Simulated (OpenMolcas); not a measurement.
# One shape, several levels: SnSe (SMILES [Se][Sn])

Wanted: a comparison of 4 runs (B3LYP/def2-TZVP, BHLYP/def2-TZVP, BLYP/def2-TZVP, revPBE/def2-TZVP) of SnSe. 

The results are computed with OpenMolcas 26.06.

1 further run of the same task is left out (it didn't finish).

**1. The system as given**

SnSe: 2 atoms, total charge 0, spin state singlet. SMILES: `[Se][Sn]`. The Se1–Sn2 distance was set to 2.674 Å, away from the relaxed value.

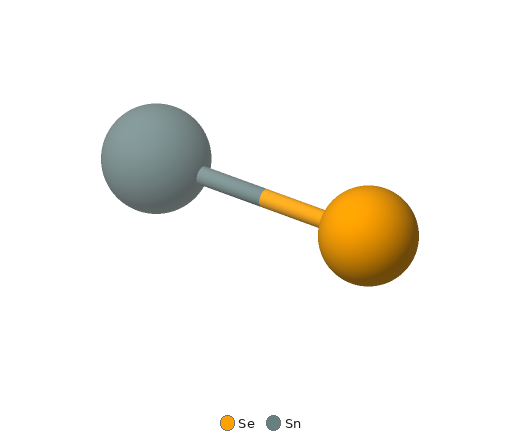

Viewed from a chosen angle; selenium orange, tin teal.

**2. A single-point energy at B3LYP/def2-TZVP (core potential) (run 1)**

Input file test.inp:

```
* SeSn Kohn-Sham DFT

&GATEWAY
 BASLIB
 $CurrDir
 COORD
 2
 angstrom
 Se       0.000000       0.000000      -0.342290
 Sn       0.000000       0.000000       2.331810
 BASIS
 def2-TZVP
 GROUP
 NoSym

&SEWARD
 GRIDINPUT
 Grid=UltraFine
 End of Grid

&SCF
 KSDFT
 B3LYP
 THRESHOLDS
 1e-10 1e-07 1e-07 1e-05
 PRORBITALS
 1 1
```

The basis set def2-TZVP is read from a file made from the Basis Set Exchange's data (not shown).

Command:

```
export MOLCAS_MEM=1860
pymolcas test.inp > test.log
```

The log of the run:

```text
--- Start Module: gateway ---
[...]
--- Stop Module: gateway /rc=_RC_ALL_IS_WELL_ ---
--- Start Module: seward ---
[...]
      Basis functions           98
--- Stop Module: seward /rc=_RC_ALL_IS_WELL_ ---
[...]
--- Start Module: scf ---
[...]
       Convergence after  20 Iterations
[...]
::    Total KS-DFT energy                           -2615.9981615495
[...]
      Total spin, S                                     0.0000000000
[...]
      Total electronic charge=   56.000000
      Total            charge=   -0.000000
[...]
      Dipole Moment (debye):
      Origin of the operator (angstrom)=    0.0000    0.0000    1.2623
                   X= -4.8739E-15               Y=  8.9484E-16               Z=  4.4314E+00           Total=  4.4314E+00
      Quadrupole Moment (debye*angstrom):
[...]
--- Stop Module: scf /rc=_RC_ALL_IS_WELL_ ---
[...]
```

Wall time 17 s (1 thread of Arm Neoverse V1, shared host); peak memory 0.55 GiB.

**3. A single-point energy at BHLYP/def2-TZVP (core potential) (run 2)**

Input file mol.xyz:

```xyz
2

Se     0.000000     0.000000    -0.342290
Sn     0.000000     0.000000     2.331810
```

Input file mol.inp:

```
>>> EXPORT MOLCAS_PRINT=2
&gateway
baslib = $CurrDir
coord = mol.xyz
basis = def2-TZVP
group = NoSym
&seward
gridinput
Grid=UltraFine
End of Grid
&scf
ksdft = HYB_GGA_XC_BHANDHLYP
thresholds = 1e-10 1e-07 1e-07 1e-05
prorbitals = 1 1
```

The basis set def2-TZVP is read from a file made from the Basis Set Exchange's data (not shown).

Command:

```
export MOLCAS_MEM=1860
pymolcas mol.inp > mol.log
```

The log of the run:

```text
--- Start Module: gateway ---
[...]
--- Stop Module: gateway /rc=_RC_ALL_IS_WELL_ ---
--- Start Module: seward ---
[...]
      Basis functions           98
--- Stop Module: seward /rc=_RC_ALL_IS_WELL_ ---
[...]
--- Start Module: scf ---
[...]
       Convergence after  18 Iterations
[...]
::    Total KS-DFT energy                           -2615.7959466747
[...]
      Total spin, S                                     0.0000000000
[...]
      Total electronic charge=   56.000000
      Total            charge=   -0.000000
[...]
      Dipole Moment (debye):
      Origin of the operator (angstrom)=    0.0000    0.0000    1.2623
                   X=  1.4077E-15               Y=  6.9730E-15               Z=  5.0708E+00           Total=  5.0708E+00
      Quadrupole Moment (debye*angstrom):
[...]
--- Stop Module: scf /rc=_RC_ALL_IS_WELL_ ---
[...]
```

Run time: 15 s. Hardware: 1 thread of Arm Neoverse V1, shared host; peak memory 0.55 GiB.

**4. A single-point energy at BLYP/def2-TZVP (core potential) (run 3)**

Input file coord.xyz:

```xyz
2

Se     0.000000     0.000000    -0.342290
Sn     0.000000     0.000000     2.331810
```

Input file mol.inp:

```
>>> EXPORT MOLCAS_PRINT=2

&GATEWAY
 BasLib
 $CurrDir
 Coord
 coord.xyz
 Basis
 def2-TZVP
 Group
 NoSym

&SEWARD
 GridInput
 Grid=UltraFine
 End of Grid

&SCF
 KSDFT
 BLYP
 Thresholds
 1e-10 1e-07 1e-07 1e-05
 PrOrbitals
 1
```

The basis set def2-TZVP is read from a file made from the Basis Set Exchange's data (not shown).

Command:

```
export MOLCAS_MEM=1860
pymolcas mol.inp > mol.log
```

The log of the run:

```text
--- Start Module: gateway ---
[...]
--- Stop Module: gateway /rc=_RC_ALL_IS_WELL_ ---
--- Start Module: seward ---
[...]
      Basis functions           98
--- Stop Module: seward /rc=_RC_ALL_IS_WELL_ ---
[...]
--- Start Module: scf ---
[...]
       Convergence after  21 Iterations
[...]
::    Total KS-DFT energy                           -2615.8932783649
[...]
      Total spin, S                                     0.0000000000
[...]
      Total electronic charge=   56.000000
      Total            charge=   -0.000000
[...]
      Dipole Moment (debye):
      Origin of the operator (angstrom)=    0.0000    0.0000    1.2623
                   X=  1.1749E-15               Y=  6.2586E-15               Z=  3.9652E+00           Total=  3.9652E+00
      Quadrupole Moment (debye*angstrom):
[...]
--- Stop Module: scf /rc=_RC_ALL_IS_WELL_ ---
[...]
```

It took 16 s on 1 thread of Arm Neoverse V1, shared host; peak memory 0.55 GiB.

**5. A single-point energy at revPBE/def2-TZVP (core potential) (run 4)**

Input file calc.inp:

```
&GATEWAY
BasLib=$CurrDir
Coord
2
angstrom
Se       0.000000       0.000000      -0.342290
Sn       0.000000       0.000000       2.331810
Basis=def2-TZVP
Group=NoSym
&SEWARD
GridInput
Grid=UltraFine
End of Grid
&SCF
KSDFT=revPBE
Thresholds=1e-10 1e-07 1e-07 1e-05
PrOrbitals=1 1
```

The basis set def2-TZVP is read from a file made from the Basis Set Exchange's data (not shown).

Command:

```
export MOLCAS_MEM=1860
pymolcas calc.inp > calc.log
```

The log of the run:

```text
--- Start Module: gateway ---
[...]
--- Stop Module: gateway /rc=_RC_ALL_IS_WELL_ ---
--- Start Module: seward ---
[...]
      Basis functions           98
--- Stop Module: seward /rc=_RC_ALL_IS_WELL_ ---
[...]
--- Start Module: scf ---
[...]
       Convergence after  20 Iterations
[...]
::    Total KS-DFT energy                           -2615.7447870364
[...]
      Total spin, S                                     0.0000000000
[...]
      Total electronic charge=   56.000000
      Total            charge=   -0.000000
[...]
      Dipole Moment (debye):
      Origin of the operator (angstrom)=    0.0000    0.0000    1.2623
                   X=  8.4179E-15               Y= -5.5869E-15               Z=  4.0666E+00           Total=  4.0666E+00
      Quadrupole Moment (debye*angstrom):
[...]
--- Stop Module: scf /rc=_RC_ALL_IS_WELL_ ---
[...]
```

Run time: 16 s. Hardware: 1 thread of Arm Neoverse V1, shared host; peak memory 0.55 GiB.

**6. All runs side by side**

```tsv
run	level	energy (Eh)	dipole moment (D)	HOMO energy (eV)	LUMO energy (eV)	wall time
1	B3LYP/def2-TZVP (core potential)	-2615.998162	4.43	-6.25	-3.31	17 s
2	BHLYP/def2-TZVP (core potential)	-2615.795947	5.07	-7.10	-2.49	15 s
3	BLYP/def2-TZVP (core potential)	-2615.893278	3.97	-5.43	-3.60	16 s
4	revPBE/def2-TZVP (core potential)	-2615.744787	4.07	-5.52	-3.62	16 s
```

**7. Outcome**

```
            quantity           value
 run 4: total energy  -2615.74479 Eh
run 4: dipole moment          4.07 D
  run 4: HOMO energy        -5.52 eV
  run 4: LUMO energy        -3.62 eV
run 4: HOMO–LUMO gap         1.90 eV
```

What this shows: The dipole moment (its size) runs from 3.97 D (BLYP/def2-TZVP) to 5.07 D (BHLYP/def2-TZVP). The HOMO–LUMO gap runs from 1.83 eV (BLYP/def2-TZVP) to 4.61 eV (BHLYP/def2-TZVP). Totals of different functionals can't be ranked against each other. All runs together took 63 s, the longest 17 s.
